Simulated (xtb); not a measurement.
**GFN2-xTB run of C2H7GePSi (SMILES [SiH3]C#[C][GeH2][PH2])**

Aim: the vertical singlet–triplet gap of C2H7GePSi at GFN2-xTB, from 2 runs. 

The results are computed with xtb 6.7.1.

19 further runs of the same task are left out: 19 set aside as unsound or not needed.

## 1. The molecule

C2H7GePSi: 12 atoms, total charge 0, spin state singlet. As SMILES, `[SiH3]C#[C][GeH2][PH2]`. Geometry: a GFN2-xTB relaxation, a rough one for these elements and not checked as a minimum. This is one conformer, not always the lowest.

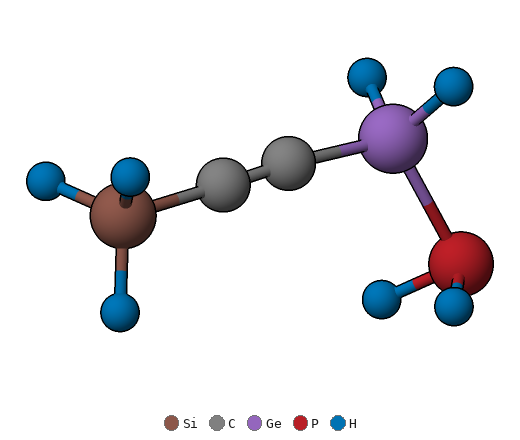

Viewed from a chosen angle; silicon brown, carbon grey, germanium purple, phosphorus red, hydrogen blue.

## 2. Energy and forces at GFN2-xTB

in.coord reads:

```
$coord angs
    -0.8727000    -2.2147100     1.7452700  Si
    -0.1693300    -0.7165700     0.9161500  C
     0.3022900     0.2689100     0.3925600  C
     0.9824100     1.7768200    -0.5524700  Ge
     0.2942500     1.8447700    -2.7436500  P
    -1.7952900    -1.7680400     2.7911300  H
     0.2352700    -2.9857400     2.3126900  H
    -1.5812800    -2.9953000     0.7267500  H
     0.5466900     3.0072300     0.2029200  H
     2.4859200     1.7227700    -0.4475500  H
    -1.0212300     1.5572000    -2.4019200  H
     0.5930000     0.5026600    -2.9418700  H
$end
```

Run with:

```sh
$ xtb --gfn 2 --grad -- in.coord > xtb.out
```

The log of the run:

```text
* xtb version 6.7.1
[...]
          :  # basis functions                  45          :
[...]
          :  # electrons                        28          :
[...]
          :  Hamiltonian                  GFN2-xTB          :
[...]
          :  net charge                          0          :
          :  unpaired electrons                  0          :
[...]
   *** convergence criteria satisfied after 13 iterations ***
[...]
         ::                     SUMMARY                     ::
         :::::::::::::::::::::::::::::::::::::::::::::::::::::
         :: total energy             -13.948942605654 Eh    ::
         :: gradient norm              0.000390504579 Eh/a0 ::
         :: HOMO-LUMO gap              4.340595443085 eV    ::
         ::.................................................::
         :: SCC energy               -14.143173760132 Eh    ::
         :: -> isotropic ES            0.009751482377 Eh    ::
         :: -> anisotropic ES          0.001855423609 Eh    ::
         :: -> anisotropic XC          0.010611180755 Eh    ::
         :: -> dispersion             -0.008519564282 Eh    ::
         :: repulsion energy           0.194231154478 Eh    ::
         :: add. restraining           0.000000000000 Eh    ::
         :: total charge               0.000000000000 e     ::
         :::::::::::::::::::::::::::::::::::::::::::::::::::::
[...]
        14        2.0000           -0.3915965             -10.6559 (HOMO)
        15                         -0.2320825              -6.3153 (LUMO)
[...]
     #   Z          covCN         q      C6AA      α(0)
     1  14 Si       3.636     0.453    98.822    19.067
     2   6 C        1.863    -0.129    34.767     9.524
     3   6 C        1.878    -0.072    33.090     9.291
     4  32 Ge       3.713     0.130   169.193    23.353
     5  15 P        2.897    -0.114   165.476    23.114
     6   1 H        0.918    -0.102     5.640     3.714
     7   1 H        0.918    -0.102     5.635     3.713
     8   1 H        0.918    -0.104     5.702     3.735
     9   1 H        0.936    -0.030     3.640     2.983
    10   1 H        0.936    -0.031     3.644     2.985
    11   1 H        0.977     0.050     2.308     2.374
    12   1 H        0.977     0.050     2.308     2.374
[...]
     #   Z sym  total        # sym  WBO       # sym  WBO       # sym  WBO
 ---------------------------------------------------------------------------
     1  14 Si   3.682 --     2 C    0.926     7 H    0.894     6 H    0.894
                             8 H    0.893
     2   6 C    3.938 --     3 C    2.815     1 Si   0.926
     3   6 C    3.955 --     2 C    2.815     4 Ge   0.922
     4  32 Ge   3.720 --     5 P    0.971     3 C    0.922    10 H    0.836
                             9 H    0.836
     5  15 P    3.094 --     4 Ge   0.971    11 H    0.956    12 H    0.956
     6   1 H    0.988 --     1 Si   0.894
     7   1 H    0.988 --     1 Si   0.894
     8   1 H    0.987 --     1 Si   0.893
     9   1 H    0.996 --     4 Ge   0.836
    10   1 H    0.996 --     4 Ge   0.836
    11   1 H    0.997 --     5 P    0.956
[...]
molecular dipole:
                 x           y           z       tot (Debye)
 q only:       -0.173      -0.289       0.050
   full:       -0.291      -0.502       0.113       1.502
molecular quadrupole (traceless):
[...]
          | TOTAL ENERGY              -13.948942605654 Eh   |
          | GRADIENT NORM               0.000390504579 Eh/α |
          | HOMO-LUMO GAP               4.340595443085 eV   |
           -------------------------------------------------
[...]
```

Standard error:

```text
normal termination of xtb
```

Wall time 0.029 s (1 thread of Intel Xeon 6975P-C (Granite Rapids), shared host).

## 3. The triplet

input.xyz reads:

```xyz
12
start
Si    -0.87270000    -2.21471000     1.74527000
C     -0.16933000    -0.71657000     0.91615000
C      0.30229000     0.26891000     0.39256000
Ge     0.98241000     1.77682000    -0.55247000
P      0.29425000     1.84477000    -2.74365000
H     -1.79529000    -1.76804000     2.79113000
H      0.23527000    -2.98574000     2.31269000
H     -1.58128000    -2.99530000     0.72675000
H      0.54669000     3.00723000     0.20292000
H      2.48592000     1.72277000    -0.44755000
H     -1.02123000     1.55720000    -2.40192000
H      0.59300000     0.50266000    -2.94187000
```

Run with:

```sh
$ xtb input.xyz --gfn 2 --grad -c 0 -u 2 > out.txt
```

The log of the run:

```text
* xtb version 6.7.1
[...]
          :  # basis functions                  45          :
[...]
          :  # electrons                        28          :
[...]
          :  Hamiltonian                  GFN2-xTB          :
[...]
          :  net charge                          0          :
          :  unpaired electrons                  2          :
[...]
   *** convergence criteria satisfied after 20 iterations ***
[...]
         ::                     SUMMARY                     ::
         :::::::::::::::::::::::::::::::::::::::::::::::::::::
         :: total energy             -13.781955891409 Eh    ::
         :: gradient norm              0.153277904585 Eh/a0 ::
         :: HOMO-LUMO gap              0.226201138626 eV    ::
         ::.................................................::
         :: SCC energy               -13.976187045887 Eh    ::
         :: -> isotropic ES            0.007824298635 Eh    ::
         :: -> anisotropic ES          0.002904498899 Eh    ::
         :: -> anisotropic XC          0.009882888704 Eh    ::
         :: -> dispersion             -0.008456018457 Eh    ::
         :: repulsion energy           0.194231154478 Eh    ::
         :: add. restraining           0.000000000000 Eh    ::
         :: total charge               0.000000000000 e     ::
         :::::::::::::::::::::::::::::::::::::::::::::::::::::
[...]
        15        0.9874           -0.2273935              -6.1877 (HOMO)
        16        0.0123           -0.2190808              -5.9615 (LUMO)
[...]
     #   Z          covCN         q      C6AA      α(0)
     1  14 Si       3.636     0.407    99.979    19.179
     2   6 C        1.863    -0.126    34.663     9.510
     3   6 C        1.878    -0.087    33.519     9.351
     4  32 Ge       3.713     0.130   169.191    23.353
     5  15 P        2.897    -0.097   164.698    23.060
     6   1 H        0.918    -0.112     6.018     3.837
     7   1 H        0.918    -0.109     5.908     3.802
     8   1 H        0.918    -0.083     4.994     3.495
     9   1 H        0.936    -0.020     3.423     2.893
    10   1 H        0.936    -0.020     3.420     2.891
    11   1 H        0.977     0.058     2.212     2.324
    12   1 H        0.977     0.058     2.215     2.326
[...]
     #   Z sym  total        # sym  WBO       # sym  WBO       # sym  WBO
 ---------------------------------------------------------------------------
     1  14 Si   3.739 --     2 C    1.021     6 H    0.883     7 H    0.879
                             8 H    0.823
     2   6 C    3.745 --     3 C    2.326     1 Si   1.021     5 P    0.132
                             4 Ge   0.131
     3   6 C    3.788 --     2 C    2.326     4 Ge   1.068     5 P    0.202
     4  32 Ge   3.654 --     3 C    1.068     9 H    0.829    10 H    0.828
                             5 P    0.656     2 C    0.131
     5  15 P    2.967 --    12 H    0.948    11 H    0.947     4 Ge   0.656
                             3 C    0.202     2 C    0.132
     6   1 H    0.973 --     1 Si   0.883
     7   1 H    0.971 --     1 Si   0.879
     8   1 H    0.930 --     1 Si   0.823
     9   1 H    0.988 --     4 Ge   0.829
[...]
molecular dipole:
                 x           y           z       tot (Debye)
 q only:       -0.074       0.032      -0.336
   full:       -0.272      -0.174      -0.561       1.646
molecular quadrupole (traceless):
[...]
          | TOTAL ENERGY              -13.781955891409 Eh   |
          | GRADIENT NORM               0.153277904585 Eh/α |
          | HOMO-LUMO GAP               0.226201138626 eV   |
           -------------------------------------------------
[...]
```

Standard error:

```text
normal termination of xtb
```

Run time: 0.033 s. Hardware: 1 thread of Intel Xeon 6975P-C (Granite Rapids), shared host.

## 4. Outcome

Level: GFN2-xTB.

```
                                        quantity          value
                           singlet: total energy   -13.94894 Eh
                          singlet: dipole moment         1.50 D
                            singlet: HOMO energy      -10.66 eV
                            singlet: LUMO energy       -6.32 eV
                          singlet: HOMO–LUMO gap        4.34 eV
                      singlet: dispersion energy  -22.37 kJ/mol
               singlet: largest force on an atom     0.012 eV/Å
         singlet: mean polarisability (D4 model)    106.2 bohr³
                           triplet: total energy   -13.78196 Eh
                          triplet: dipole moment         1.65 D
            triplet: HOMO energy (partly filled)       -6.19 eV
                            triplet: LUMO energy       -5.96 eV
                      triplet: dispersion energy  -22.20 kJ/mol
               triplet: largest force on an atom     5.006 eV/Å
         triplet: mean polarisability (D4 model)    106.0 bohr³
vertical energy of the triplet above the singlet       4.544 eV
```

In words: The method runs without spin polarisation, so open shells lack the exchange term that lowers high spin: such gaps come out too high and can have the wrong sign. At this shape the triplet lies 4.54 eV (438 kJ/mol) above the singlet.
